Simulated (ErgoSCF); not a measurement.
# MgHClO (SMILES [OH][Mg][Cl]) at HF/pc-1 (Cartesian functions, fmm 0)

Wanted: a single-point energy of MgHClO. 

Program for the calculation: ErgoSCF 3.8.

11 further runs of the same task are left out: 4 that didn't finish, 7 set aside as unsound or not needed.

## (1) The molecule

MgHClO has 4 atoms, charge 0, and is taken as a singlet. As SMILES, `[OH][Mg][Cl]`. The shape comes from GFN2-xTB, which is rough for such elements, and wasn't checked as a minimum.

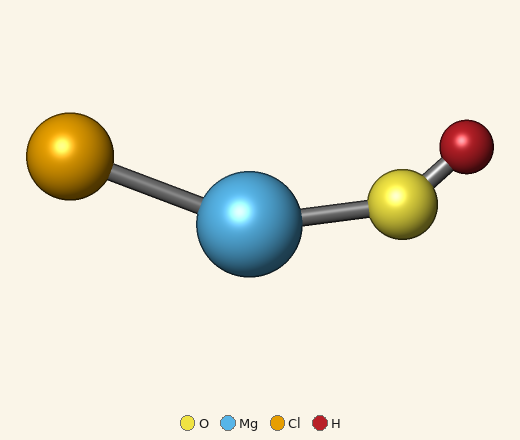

Viewed from a chosen angle; oxygen yellow, magnesium blue, chlorine amber, hydrogen red.

## (2) The energy at HF/pc-1 (Cartesian functions, fmm 0)

The input, run.inp:

```
set_nthreads("env")
molecule_inline
O   -0.58256477   1.93993615  -0.94516542
Mg   0.88329579  -0.87208971  -0.43193470
Cl   1.48623180  -4.18438276   1.70184955
H   -1.78694392   3.11651743  -0.32474943
EOF
scf.output_mulliken_pop = 1
J_K.use_fmm = 0
use_6_d_functions = 1
tmpdir = "."
basis = "pc-1"
spin_polarization = 0
scf.max_number_of_iterations = 89
run "HF"
```

The basis set pc-1 is read from a file made from the Basis Set Exchange's data (not shown).

The run is started by

```console
$ ergo run.inp
```

Standard output:

```text
[...]
INMA  use_6_d_functions := 1
[...]
INSC Energy   1 =       -402.86899321075
[...]
INDE PURIFICATION CONVERGED after 48 iterations
[...]
INDE PURIFICATION CONVERGED after 39 iterations
[...]
INDE PURIFICATION CONVERGED after 30 iterations
[...]
INDE PURIFICATION CONVERGED after 30 iterations
[...]
INDE E(LUMO) - E(HOMO) <=          0.49736637786 =         13.53402867845 eV
[...]
INSC Energy  18 =       -734.60754688373  ( diff     -0.000000000001137 )
[...]
RESC CONVERGED after  18 iterations.
RESC FINAL ENERGY:       -734.60754688373
[...]
INSC SCF: dipole_moment_x [atomic units] =       0.22492514
INSC SCF: dipole_moment_y [atomic units] =       0.57961236
INSC SCF: dipole_moment_z [atomic units] =      -0.81220796
[...]
```

Run time: 8.4 s. Hardware: 1 thread of Arm Neoverse V2, shared host.

## (3) Results

At HF/pc-1 (Cartesian functions, fmm 0):

| quantity | value |
| --- | --- |
| total energy | -734.60755 Eh |
| dipole moment | 2.60 D |

**Reading.** Mulliken charges run from -1.03 on O1 to +1.44 on Mg2; they depend strongly on the basis.
